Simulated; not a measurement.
**Single-point calculation, with input and output: C3H5Ga (charge −1)**

- system: C3H5Ga, charge −1, multiplicity 2
- method: B3LYP/def2-SVP, UKS

The geometry was optimised with r2SCAN/def2-SVP.

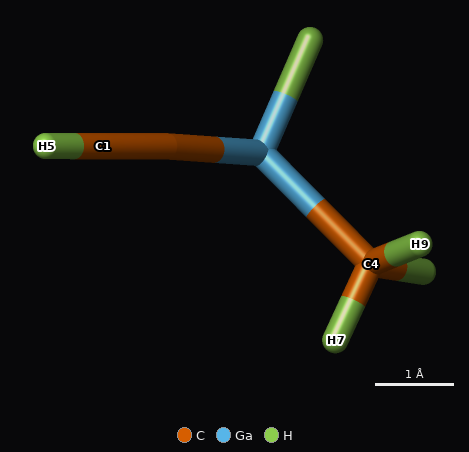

Figure 1. The input geometry (stick view, seen at a tilt; atoms are numbered from 1 in the order of the input). Sticks mark near contacts. Bond lengths as drawn: C–C 1.24 Å, C–Ga 1.99 to 2.03 Å, C–H 1.08 to 1.11 Å and Ga–H 1.61 Å.

Summary:

- outcome: converged
- total energy: −2041.832965 hartree
- basis functions: 99
- ⟨S²⟩: 0.752
- SCF solution under orbital rotations: stable
- hardware: 1 thread of Arm Neoverse V1, 24 GiB of memory available, shared host
- wall time: 6 s
- peak memory: 0.27 GiB

Input:
```yaml
crystal:
  periodic: [false, false, false]
  atoms:
    - {symbol: C, position_ang: [1.498983, 0.788391, -2.139095]}
    - {symbol: C, position_ang: [1.029865, 0.705587, -0.999543]}
    - {symbol: Ga, position_ang: [0.426232, 0.490834, 0.882576]}
    - {symbol: C, position_ang: [-0.982079, -0.971134, 0.971454]}
    - {symbol: H, position_ang: [1.918633, 0.860394, -3.126388]}
    - {symbol: H, position_ang: [-0.102624, 1.902978, 1.451214]}
    - {symbol: H, position_ang: [-0.596841, -1.927818, 0.577169]}
    - {symbol: H, position_ang: [-1.318425, -1.147911, 2.008892]}
    - {symbol: H, position_ang: [-1.873645, -0.701420, 0.373820]}
basis:
  gaussian: {orbitals: def2-SVP}
total_charge: -1
magnetization: {spin_polarized: true, initial_magnetization: 1}
hamiltonian: {xc: {name: B3LYP}}
```

Launched with:
```bash
dft run input.yaml --threads 1 --pin off --max-ram 3480MiB --events-out events.jsonl --progress --plain --runs-dir runs
```

The program's output:
```
Functional definition: B3LYP
  name "B3LYP"
  parameter a0 = 0.2
  parameter ax = 0.72
  parameter ac = 0.81
  exchange = (1 - a0 - ax)*slater_x + ax*b88_x + a0*exact_x
  correlation = (1 - ac)*vwn_rpa_c + ac*lyp_c
1019 factors; integrals over basis functions are off by at most 1.3e-3 eV
mean field evaluation 1: about -55556.1072 eV, gradient 3.3e1 eV
mean field evaluation 2: about -55552.9970 eV, gradient 4.2e1 eV
mean field evaluation 4: about -55561.0057 eV, gradient 2.4e0 eV
mean field evaluation 8: about -55561.1052 eV, gradient 5.8e-2 eV
mean field evaluation 16: about -55561.1052 eV, gradient 3.3e-4 eV
mean field -55561.10521305 eV, -2041.8329559100 hartree, gradient 3.7e-5 eV, S^2 0.752242; 0 other end points of the search recorded, 0 dependent functions left out
reference -55561.10546139 eV, -2041.8329650363 hartree; 28, 27 occupied and 71, 72 virtual orbitals, 1019 factors
Total energy: -55561.10546139 eV, -2041.8329650363 hartree
```
